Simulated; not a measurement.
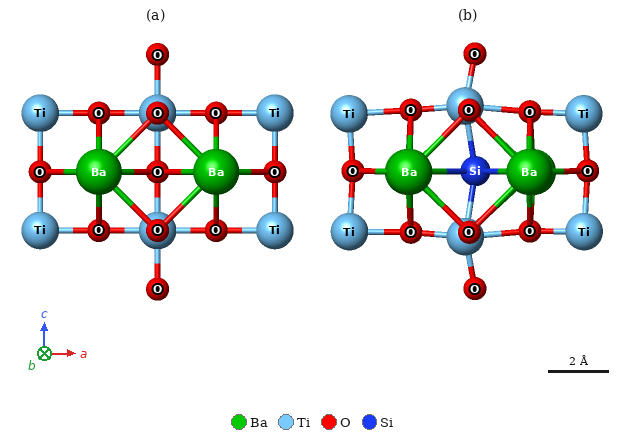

Left: perfect BaTiO$_{3}$. Right: the same region with one point defect, after relaxing the atoms in a supercell of 40 sites. The picture is a ball-and-stick view of the atoms within 4.6 Å of one point, in a slice 4.2 Å thick across the line of sight, seen along the b axis.

Theory: DFT, PBEsol, PAW, plane waves. Settings: plane-wave cutoff 420 eV; k-point mesh 1 × 1 × 1; mesh shifted by (0.25, 0.25, 0.25); collinear spin. Fermi-Dirac smearing of 0.01 eV. The axes drawn are those of the host's conventional cell.

Q: Which defect is it?

A: An oxygen atom is replaced by silicon.

The charge state of the cell is 0.

Q: How does the lattice respond?

A: In the host the O atom has 2 Ti at 1.99 Å; the Si atom ends with 2 Ti at 2.26 to 2.27 Å. Of the host's atoms, a titanium atom moves furthest from its site, by 0.32 Å. The Si atom itself moves 0.28 Å from where it was put. The cell's net moment is 2.00 μB.

Limits of the set-up: the periodic images lie only 7.9 Å apart, so the values are limited by the cell's size.

Run time: a run of the calculation behind this (40 atoms in its input, 2 SCF iterations) took 10 s on one NVIDIA GB200 GPU, with 8 threads of Arm Neoverse V2. The machine was shared, so the time is rough. The program was a development build.
